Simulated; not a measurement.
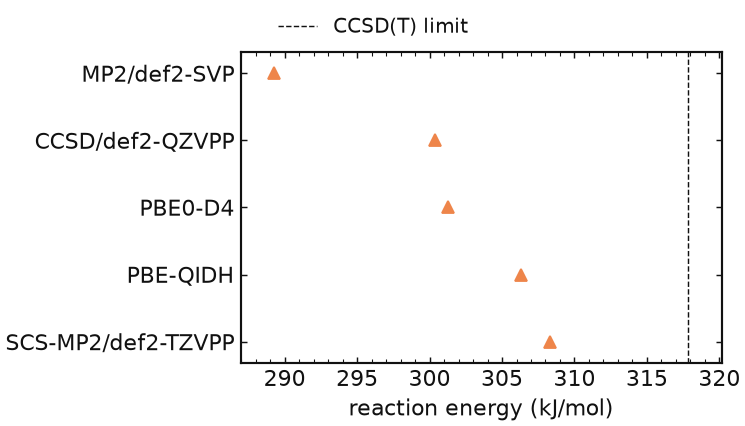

Electronic reaction energy of Ge₂H₆ ([GeH3][GeH3]) → 2 GeH₃ ([GeH3]) [doublet] (SMILES in brackets) at several levels (functionals in def2-TZVPP unless a basis is named), isolated molecules at PBE0-D4 triple-zeta geometries, minima by their frequencies, no zero-point or thermal terms. The line is frozen-core CCSD(T) at the basis limit (MP2 extrapolated from triple and quadruple zeta, plus CCSD(T) less MP2 in a smaller set). PBE-QIDH holds a correlation term that converges slowly with the basis, so part of the distance to the limit is basis error. No dispersion term is added to PBE-QIDH. The distance of MP2/def2-SVP, CCSD/def2-QZVPP and SCS-MP2/def2-TZVPP to the limit includes basis error. The limit lies 12.0 kJ/mol from CCSD(T)/def2-TZVPP, so the line itself is uncertain by a part of that.

> Which level comes closest to the line (CCSD(T) limit), and which misses most?

Closest SCS-MP2/def2-TZVPP (308.3 kJ/mol), against 317.9 kJ/mol; farthest MP2/def2-SVP (289.3 kJ/mol).

> Give the values.

```tsv
level	kJ/mol	less CCSD(T) limit
MP2/def2-SVP	289.3	−28.6
CCSD/def2-QZVPP	300.3	−17.5
PBE0-D4	301.3	−16.6
PBE-QIDH	306.3	−11.5
SCS-MP2/def2-TZVPP	308.3	−9.6
CCSD(T) limit	317.9	0.0
```

Known limits of this run: no scalar relativity up to krypton; outer-core shells are correlated without core-valence functions, which makes the correlated values less sure.
